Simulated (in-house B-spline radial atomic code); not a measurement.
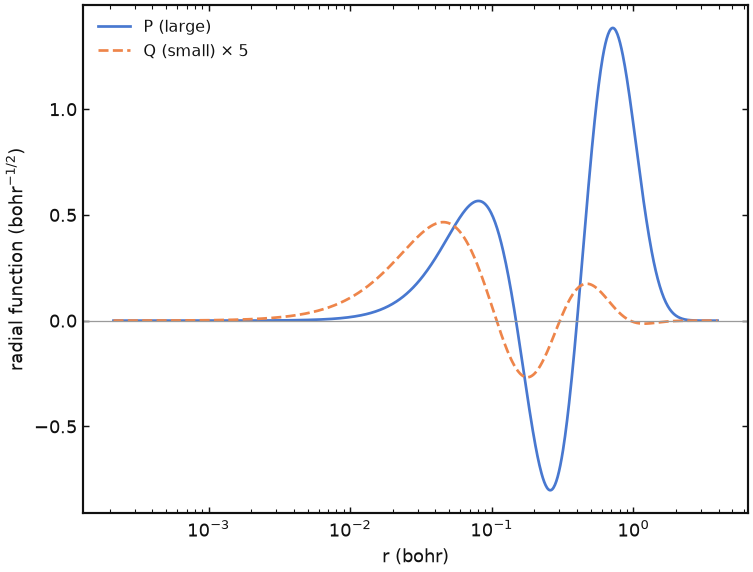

Pu²⁰⁺ (Z = 94, 74 electrons); electrons: [Kr] 4d10 4f14 5s2 5p5 5d6 6s1 (open shells shared over both j by 2j + 1). Method: Dirac-Hartree-Fock, average of configuration, Fermi nucleus, basis-set limit; computed with an in-house B-spline radial code.

The plot shows the large and small radial components of the 5d3/2 spinor.

Question: Read the plot.

Answer: The spinor has κ = 2: the large component has l = 2 and 2 radial nodes (r = 0.148 and 0.400 bohr), the small one has l = 1. The small component carries 0.10 % of the norm; ⟨r⟩ = 0.749 bohr and the eigenvalue is −522.1 eV.

Run time: the run behind this took 1.8 s of wall time on one thread (processor not recorded).
